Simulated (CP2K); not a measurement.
**C3H6OS (sulfoxide, methyl vinyl) at IPEA1-xTB**

What is the vertical ionisation energy of C3H6OS (sulfoxide, methyl vinyl) at IPEA1-xTB? 

The results are computed with CP2K 2026.2.

1 further run of the same task is left out (it didn't finish).

## 1. Starting point

C3H6OS has 11 atoms, charge 0, and is taken as a singlet. SMILES: `C=CS(C)=O`. The coordinates come from a GFN2-xTB relaxation. This is one conformer, not always the lowest.

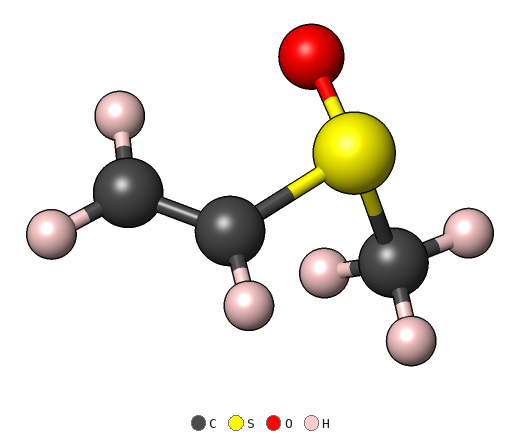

Viewed from a chosen angle; carbon dark grey, sulfur yellow, oxygen red, hydrogen pink.

## 2. Energy and gradient at IPEA1-xTB

File molecule.xyz:

```xyz
11

C     -0.741370    -0.082400     1.746370
C      0.057270    -0.658640     0.875960
S      1.199660     0.349890    -0.120090
C      0.266630     0.038740    -1.694130
O      0.932530     1.740210     0.243480
H     -0.722220     0.993120     1.840780
H     -1.431230    -0.622540     2.372920
H      0.135170    -1.719140     0.703650
H      0.766810     0.588500    -2.484480
H      0.287260    -1.023860    -1.904980
H     -0.750510     0.396120    -1.579510
```

File qs.inp:

```
&GLOBAL
  PROJECT_NAME qs
  RUN_TYPE ENERGY_FORCE
  PRINT_LEVEL MEDIUM
&END GLOBAL

&FORCE_EVAL
  METHOD Quickstep
  &DFT
    CHARGE 0
    MULTIPLICITY 1
    &QS
      METHOD XTB
      EPS_DEFAULT 1.0E-10
      &XTB
        GFN_TYPE TBLITE
        &TBLITE
          METHOD IPEA1
        &END TBLITE
        CHECK_ATOMIC_CHARGES F
      &END XTB
    &END QS
    &POISSON
      PERIODIC NONE
      POISSON_SOLVER ANALYTIC
    &END POISSON
    &SCF
      SCF_GUESS ATOMIC
      EPS_SCF 1.0E-07
      MAX_SCF 150
      ADDED_MOS 8
      &DIAGONALIZATION
        ALGORITHM STANDARD
      &END DIAGONALIZATION
      &MIXING
        METHOD DIRECT_P_MIXING
        ALPHA 0.4
      &END MIXING
      &SMEAR ON
        METHOD FERMI_DIRAC
        ELECTRONIC_TEMPERATURE [K] 300
      &END SMEAR
    &END SCF
    &PRINT
      &MOMENTS
        PERIODIC F
        REFERENCE COM
        MAX_MOMENT 1
      &END MOMENTS
      &MO ON
        ENERGIES T
        OCCUPATION_NUMBERS T
        NDIGITS 6
        &EACH
          QS_SCF 0
        &END EACH
        ADD_LAST NUMERIC
      &END MO
      &HIRSHFELD OFF
      &END HIRSHFELD
    &END PRINT
  &END DFT
  &SUBSYS
    &CELL
      ABC [angstrom] 18.6 19.5 20.9
      PERIODIC NONE
    &END CELL
    &TOPOLOGY
      COORD_FILE_NAME molecule.xyz
      COORD_FILE_FORMAT XYZ
      &CENTER_COORDINATES
      &END CENTER_COORDINATES
    &END TOPOLOGY
  &END SUBSYS
  &PRINT
    &FORCES ON
    &END FORCES
  &END PRINT
&END FORCE_EVAL
```

Command:

```console
$ OMP_NUM_THREADS=1 cp2k.psmp -i qs.inp > qs.out 2>&1
```

Standard output:

```text
CP2K| version string:                                       CP2K version 2026.2
[...]
 GLOBAL| Method name                                                        CP2K
[...]
 GLOBAL| Run type                                                   ENERGY_FORCE
[...]
                             - Atoms:                                         11
[...]
                             - Spherical basis functions:                     41
[...]
 Number of electrons:                                                         30
[...]
  *** SCF run converged in    19 steps ***
[...]
  Fermi energy:                                                -0.25614783231678
[...]
 TB_DIPOLE| Moment [Debye]         -0.60394489      -2.64126259      -0.60945919
 TB_DIPOLE| Derivative [a.u.]       0.00000000       0.00000000       0.00000000
[...]
 ENERGY| Total FORCE_EVAL ( QS ) energy [hartree]            -19.006218310793944
 FORCES| Atomic forces [hartree/bohr]
 FORCES|   Atom     x               y               z               |f|
 FORCES|      1  6.43484337E-03  6.61822180E-03 -6.51943926E-03   1.13009361E-02
 FORCES|      2  8.82885309E-03 -3.85091307E-03 -5.48584883E-03   1.10847966E-02
 FORCES|      3 -2.31337209E-02 -1.52853014E-02 -4.90438640E-03   2.81578140E-02
 FORCES|      4  6.97609694E-03  1.80402439E-04  3.04389823E-03   7.61339543E-03
 FORCES|      5  2.21561609E-03  1.09824460E-02  2.11869573E-03   1.14022782E-02
 FORCES|      6 -2.89636796E-03  1.97802522E-03  4.34827009E-03   5.58650015E-03
 FORCES|      7 -2.34417747E-03 -9.57779741E-04  2.12310504E-03   3.30455520E-03
 FORCES|      8  1.39956242E-03  2.87230783E-05 -1.24992604E-03   1.87667661E-03
 FORCES|      9  3.11404394E-03  1.56752537E-03  1.44172681E-03   3.77266241E-03
 FORCES|     10  5.32678151E-04 -2.13555250E-03  1.18096344E-03   2.49780006E-03
 FORCES|     11 -1.12742767E-03  8.74202761E-04  3.90294119E-03   4.15551123E-03
 FORCES| Sum     4.58183838E-16  1.20996962E-16  1.66099773E-16
 FORCES| Total atomic force                                       5.02157176E-16
[...]
```

Run time: 0.98 s. Hardware: 1 thread of Intel Xeon 6975P-C (Granite Rapids), shared host; peak memory 0.19 GiB.

## 3. The doublet cation

molecule.xyz is that of step 2.

File gas.inp:

```
&GLOBAL
    PROJECT gas
    RUN_TYPE ENERGY_FORCE
    PRINT_LEVEL MEDIUM
&END GLOBAL

&FORCE_EVAL
    METHOD QS
    &DFT
        CHARGE 1
        MULTIPLICITY 2
        LSD T
        &QS
            METHOD XTB
            EPS_DEFAULT 1.0E-10
            &XTB
                GFN_TYPE TBLITE
                &TBLITE
                    METHOD IPEA1
                &END TBLITE
                CHECK_ATOMIC_CHARGES F
            &END XTB
        &END QS
        &POISSON
            PERIODIC NONE
            POISSON_SOLVER ANALYTIC
        &END POISSON
        &SCF
            SCF_GUESS ATOMIC
            EPS_SCF 1.0E-07
            MAX_SCF 150
            ADDED_MOS 8
            &DIAGONALIZATION
                ALGORITHM STANDARD
            &END DIAGONALIZATION
            &MIXING
                METHOD DIRECT_P_MIXING
                ALPHA 0.4
            &END MIXING
        &END SCF
        &PRINT
            &MOMENTS
                PERIODIC F
                REFERENCE COM
                MAX_MOMENT 1
            &END MOMENTS
            &MO ON
                ENERGIES T
                OCCUPATION_NUMBERS T
                NDIGITS 6
                &EACH
                    QS_SCF 0
                &END EACH
                ADD_LAST NUMERIC
            &END MO
            &HIRSHFELD OFF
            &END HIRSHFELD
        &END PRINT
    &END DFT
    &SUBSYS
        &CELL
            ABC [angstrom] 18.6 19.5 20.9
            PERIODIC NONE
        &END CELL
        &TOPOLOGY
            COORD_FILE_NAME molecule.xyz
            COORD_FILE_FORMAT XYZ
            &CENTER_COORDINATES
            &END CENTER_COORDINATES
        &END TOPOLOGY
    &END SUBSYS
    &PRINT
        &FORCES ON
        &END FORCES
    &END PRINT
&END FORCE_EVAL
```

Command:

```console
$ OMP_NUM_THREADS=1 cp2k.psmp gas.inp > gas.out
```

Standard output:

```text
CP2K| version string:                                       CP2K version 2026.2
[...]
 GLOBAL| Method name                                                        CP2K
[...]
 GLOBAL| Run type                                                   ENERGY_FORCE
[...]
                             - Atoms:                                         11
[...]
                             - Spherical basis functions:                     41
[...]
 Number of electrons:                                                         15
[...]
  *** SCF run converged in    25 steps ***
[...]
  Fermi energy:                                                -0.62254103112660
[...]
 TB_DIPOLE| Moment [Debye]         -2.04244877      -3.30046771      -0.74034064
 TB_DIPOLE| Derivative [a.u.]       0.00000000       0.00000000       0.00000000
[...]
 ENERGY| Total FORCE_EVAL ( QS ) energy [hartree]            -18.488330291657299
 FORCES| Atomic forces [hartree/bohr]
 FORCES|   Atom     x               y               z               |f|
 FORCES|      1 -3.06116372E-03  2.16334916E-02  1.22641506E-02   2.50556994E-02
 FORCES|      2  3.44867859E-02 -1.65634034E-02 -1.93381138E-02   4.28677895E-02
 FORCES|      3 -6.65870150E-02  5.56493735E-03  7.99277193E-03   6.72954939E-02
 FORCES|      4  1.03792821E-02 -1.85511355E-03 -1.56860488E-02   1.89003458E-02
 FORCES|      5  1.80437636E-02 -1.13672596E-02 -4.58796927E-03   2.18137905E-02
 FORCES|      6 -1.26812172E-03  1.57798948E-03  7.24051171E-03   7.51819083E-03
 FORCES|      7 -6.45358674E-03 -2.18996933E-03 -3.52747366E-03   7.67383984E-03
 FORCES|      8  5.32702991E-03  7.57805805E-04 -6.84425608E-05   5.38109670E-03
 FORCES|      9  3.98249067E-03  1.42052372E-03  2.42643331E-03   4.87500750E-03
 FORCES|     10  2.98963676E-03 -1.18853190E-03  3.98693552E-03   5.12310364E-03
 FORCES|     11  2.16089825E-03  2.20952978E-03  9.29724504E-03   9.79746235E-03
 FORCES| Sum    -2.45897053E-16  5.21718085E-16  2.49800181E-16
 FORCES| Total atomic force                                       6.28534209E-16
[...]
```

Wall time 0.96 s (1 thread of Intel Xeon 6975P-C (Granite Rapids), shared host); peak memory 0.19 GiB.

## 4. Results

Level: IPEA1-xTB.

```
                                                 quantity         value
                             singlet C3H6OS: total energy  -19.00622 Eh
singlet C3H6OS: dipole moment (from atomic charges alone)        2.78 D
                              singlet C3H6OS: HOMO energy     -11.33 eV
                              singlet C3H6OS: LUMO energy      -6.07 eV
                            singlet C3H6OS: HOMO–LUMO gap       5.26 eV
                 singlet C3H6OS: largest force on an atom    1.448 eV/Å
                             doublet cation: total energy  -18.48833 Eh
       doublet cation: HOMO energy (highest over α and β)     -17.06 eV
        doublet cation: LUMO energy (lowest over α and β)     -16.82 eV
                 doublet cation: largest force on an atom    3.460 eV/Å
       vertical ionisation energy (to the doublet cation)     14.092 eV
```

In words: The vertical ionisation energy comes to 14.09 eV (325 kcal/mol). The largest force (singlet C3H6OS) is 1.45 eV/Å: the shape isn't a stationary point for this species at this level. No empirical shift is applied, and without it xTB methods put this difference several eV too high. The dipole (singlet C3H6OS) comes from point charges on the atoms alone, without atomic dipoles, so it is partial.
